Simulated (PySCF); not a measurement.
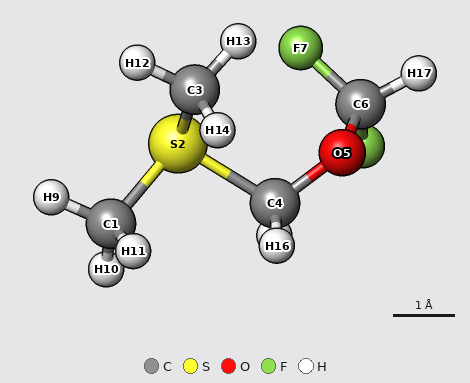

Figure 1. The structure as given in the input (ball-and-stick view, seen at an oblique angle; atoms are numbered from 1 in the order of the input).

**Excited-state calculation of C$_{4}$H$_{9}$F$_{2}$OS (charge +1)**

System: C$_{4}$H$_{9}$F$_{2}$OS, charge +1.
Method: TDDFT OLYP/STO-3G, vertical, gas phase, core orbitals frozen in the response (PySCF 2.14.0).

The geometry comes from this level: GFN2-xTB. It belongs to a series of runs on one base structure; here: OLYP/STO-3G; 25 states; aux def2-universal-jkfit.

**Input**
```
{"job": {"kind": "uv", "xc": "OLYP", "basis": "STO-3G", "nstates": 25, "ntriplets": 0, "tda": false, "scf": {"aux": "def2-universal-jkfit"}}, "charge": 1, "multiplicity": 1}
C     -2.156832     0.746331    -0.555612
S     -0.727612     0.403010     0.497736
C     -0.900768    -1.380386     0.715370
C      0.607609     0.426496    -0.817712
O      1.703785    -0.337651    -0.431740
C      2.497542     0.182573     0.544158
F      1.801194     0.220970     1.711965
F      2.840144     1.448292     0.286741
H     -3.047622     0.701317     0.066120
H     -2.061338     1.753436    -0.952298
H     -2.232480     0.025741    -1.363992
H     -1.806380    -1.561468     1.288422
H     -0.046624    -1.734496     1.286853
H     -0.947349    -1.885802    -0.244522
H      0.864176     1.478853    -0.982512
H      0.214867    -0.031425    -1.726367
H      3.390690    -0.443761     0.667480
```

The first line tells a small driver script what to run in PySCF; the rest is the geometry in Å.

Machine: 1 CPU thread, shared host.

Launched with:
```bash
OMP_NUM_THREADS=1 python <driver script> task.json out
```

**Output**
```
final grid: 139344 points
cycle   1  E = -820.3285059715  dE =  1.120e+00  |g| = 7.441e-01  |ddm| = 5.099e+00
cycle   2  E = -819.9236931889  dE =  4.048e-01  |g| = 1.390e+00  |ddm| = 3.241e+00
cycle   3  E = -820.4932854720  dE = -5.696e-01  |g| = 2.722e-01  |ddm| = 2.418e+00
cycle   4  E = -820.5149319171  dE = -2.165e-02  |g| = 7.061e-02  |ddm| = 4.854e-01
cycle   5  E = -820.5163034006  dE = -1.371e-03  |g| = 2.037e-02  |ddm| = 1.214e-01
cycle   6  E = -820.5164530555  dE = -1.497e-04  |g| = 3.813e-03  |ddm| = 3.744e-02
cycle   7  E = -820.5164587978  dE = -5.742e-06  |g| = 1.155e-03  |ddm| = 9.192e-03
cycle   8  E = -820.5164592698  dE = -4.721e-07  |g| = 2.241e-04  |ddm| = 2.038e-03
cycle   9  E = -820.5164592864  dE = -1.653e-08  |g| = 7.523e-05  |ddm| = 4.340e-04
cycle  10  E = -820.5164592883  dE = -1.944e-09  |g| = 1.926e-05  |ddm| = 1.528e-04
cycle  11  E = -820.5164592884  dE = -1.464e-10  |g| = 3.837e-06  |ddm| = 3.623e-05
converged SCF energy = -820.5164592884

Static polarisability (au): isotropic 38.349, principal 26.230 36.666 52.152

Singlet excitations
state   eV       nm        f      main configurations
  1   5.4271    228.5   0.00178   H->L 0.95
  2   5.5601    223.0   0.00415   H-1->L 0.94
  3   5.8736    211.1   0.00700   H-2->L 0.86
  4   6.0281    205.7   0.00012   H->L+1 0.99
  5   6.1141    202.8   0.00044   H-3->L 0.85, H-1->L+1 0.09
  6   6.2269    199.1   0.01953   H-1->L+1 0.86
  7   6.4448    192.4   0.00284   H-2->L+1 0.97
  8   6.6953    185.2   0.00006   H-3->L+1 0.99
  9   6.7394    184.0   0.00021   H->L+2 0.98
 10   6.8878    180.0   0.00355   H-1->L+2 0.99
 11   7.0966    174.7   0.03056   H-2->L+2 0.42, H-4->L 0.35, H-4->L+1 0.17
 12   7.1707    172.9   0.00874   H-2->L+2 0.56, H-4->L+1 0.24, H-4->L 0.16
 13   7.3612    168.4   0.03726   H-4->L+1 0.45, H-3->L+2 0.28, H-4->L 0.17
 14   7.4299    166.9   0.02397   H-3->L+2 0.71, H-4->L+1 0.12, H-4->L 0.09
 15   8.1016    153.0   0.03779   H-4->L+2 0.77, H-5->L 0.16
 16   8.4386    146.9   0.06487   H-5->L 0.71, H-5->L+1 0.12
 17   8.9547    138.5   0.11919   H-5->L+1 0.83
 18   9.5665    129.6   0.02823   H-5->L+2 0.95
 19   9.8362    126.0   0.06099   H-6->L 0.91
 20  10.0614    123.2   0.00059   H->L+3 0.91
 21  10.2524    120.9   0.03030   H-1->L+3 0.91
 22  10.4492    118.7   0.00386   H-2->L+3 0.89
 23  10.6237    116.7   0.09130   H-6->L+1 0.86
 24  10.8616    114.1   0.00972   H-3->L+3 0.89
 25  11.0213    112.5   0.02036   H-6->L+2 0.89
```

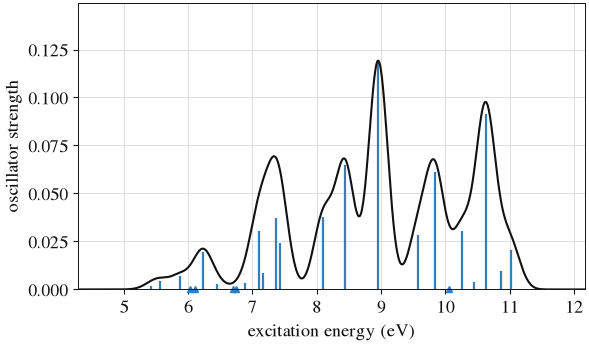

Figure 2. Computed excitations as sticks (degenerate states added up, dark ones marked on the axis), with a Gaussian envelope of 0.35 eV full width at half maximum, scaled to the tallest. Of the 25 states the lowest lies at 5.43 eV (f = 0.002); the strongest line is at 8.95 eV, or 138 nm (f = 0.119).

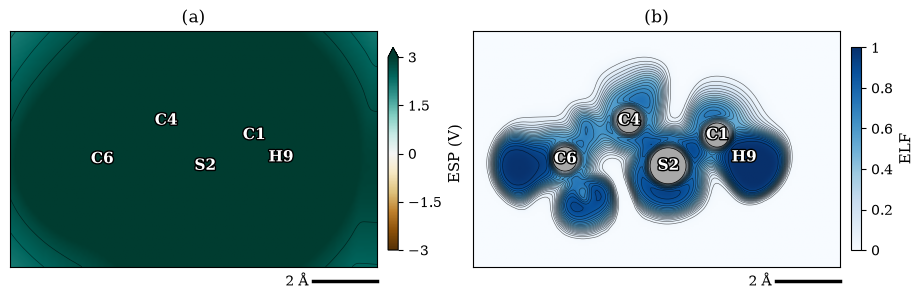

Figure 3. (a) electrostatic potential; (b) electron localisation function on the plane of atoms S2, C1 and H9. Grey discs, where drawn, cover atomic cores. Atoms in the plane: C, S and H. C–H (1.09 Å): the ELF climbs to about 1 towards the hydrogen, as it does in any bond to H (a covalent bond by its length). The potential has no marked negative region in this plane.

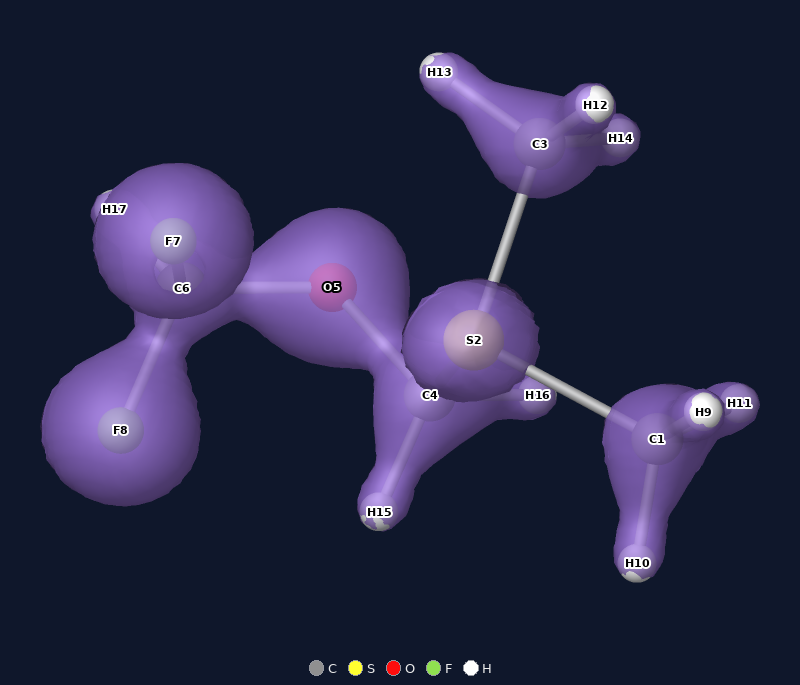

Figure 4. Isosurface of the total electron density at 1.5 e/Å³ (purple), seen at a tilt. At this value the surface falls into four separate pieces. It is pinched off along the C–S (1.80 Å) contacts. On the grid the lowest density along these lines, outside the cores, is 1.8 e/Å³ (C–F, 1.34 Å), 1.8 e/Å³ (C–O, 1.36 Å), 1.1 e/Å³ (C–S, 1.80 Å) and 1.8 e/Å³ (C–H, 1.09 Å).

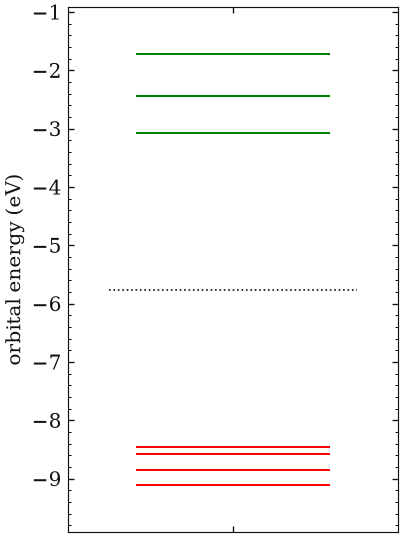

Figure 5. Orbital energies near the frontier; the dotted line parts filled from empty levels, and levels within 0.02 eV of each other stand side by side. Highest filled −8.45 eV, lowest empty −3.07 eV, 5.38 eV apart.

**Key numbers**

| quantity | value |
| --- | --- |
| outcome | converged |
| total energy | −820.516459 hartree |
| HOMO | −8.45 eV |
| LUMO | −3.07 eV |
| mean polarisability | 38.35 a.u. |
| lowest excitation | 5.43 eV |
| wall time | 24 s |
| peak memory | 0.51 GiB |

**Remarks**

Settings chosen away from the usual ones: OLYP/STO-3G; 25 states; aux def2-universal-jkfit.

Hardware: one thread of Arm Neoverse N1. The machine was shared with other jobs.
